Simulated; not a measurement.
Input of the run:

```
crystal:
  lattice:
    - [3.8462791477, 0.0, 0.0]
    - [0.0, 3.8462791477, 0.0]
    - [0.0, 0.0, 26.5388374431]
  atoms:
    - { symbol: Se, position: [0.5, 0.5, 0.288541754] }
    - { symbol: Ac, position: [0.0, 0.0, 0.3410199953] }
    - { symbol: Se, position: [0.5, 0.5, 0.4295139413] }
    - { symbol: Ac, position: [0.0, 0.0, 0.4999999944] }
    - { symbol: Se, position: [0.5, 0.5, 0.5704860282] }
    - { symbol: Ac, position: [0.0, 0.0, 0.658979997] }
    - { symbol: Se, position: [0.5, 0.5, 0.7114582898] }
basis:
  ecutwfc: 600
  ecutrho_ratio: 5
kpoints:
  mp_grid: { grid: [9, 9, 1] }
  band_path:
    path: [[0.5, 0, 0], [0, 0, 0], [0.5, 0.5, 0], [0.5, 0, 0]]
    npoints: 12
hamiltonian:
  xc: pbe
scf:
  occupations: { method: gaussian, width: 0.1 }
  n_extra_bands: 35
output:
  forces: true
  eigenvalues: true
  hubbard: { sites: [{ species: Ac, l: f }] }
  populations: true
  fatbands: true
  write_density: true
  write_potential: true
  elf: true
  volumetric_format: npy
efield:
  axis: 3
  dipole_correction: true
  ramp_width: 0.04
```

Run as:
```bash
dft run input.yaml --threads 2 --pin off --max-ram 4096MiB --backend cpu --events-out ev --progress --plain --runs-dir out
```

What does the potential across the slab give for the work function?

The work function is 4.88 eV, the same on both faces. The two vacuum levels agree, so the slab has no net dipole along its normal. The outermost atoms are 11.2 Å apart, which leaves 15.3 Å of vacuum in a cell 26.5 Å high.

Spin-orbit coupling is left out, which matters for Ac.

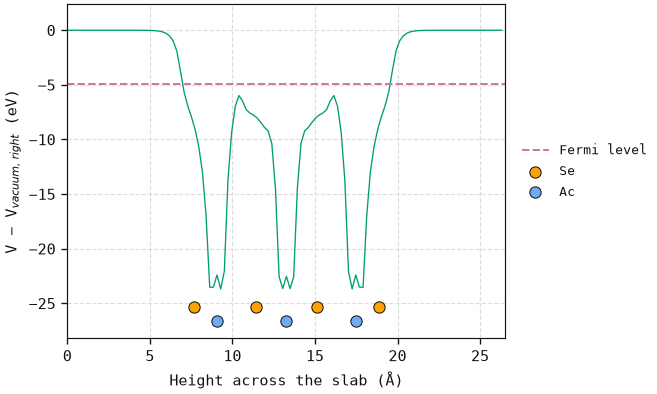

Plane-averaged electrostatic potential energy of an electron across the slab; circles at the bottom mark the heights of the atoms.

The PBE single point behind this (7 atoms in its input) needed 8.4 min (wall time) on 2 threads of Arm Neoverse N1, with a peak memory of 2.6 GiB. The host was shared with other jobs. The program was a development build.
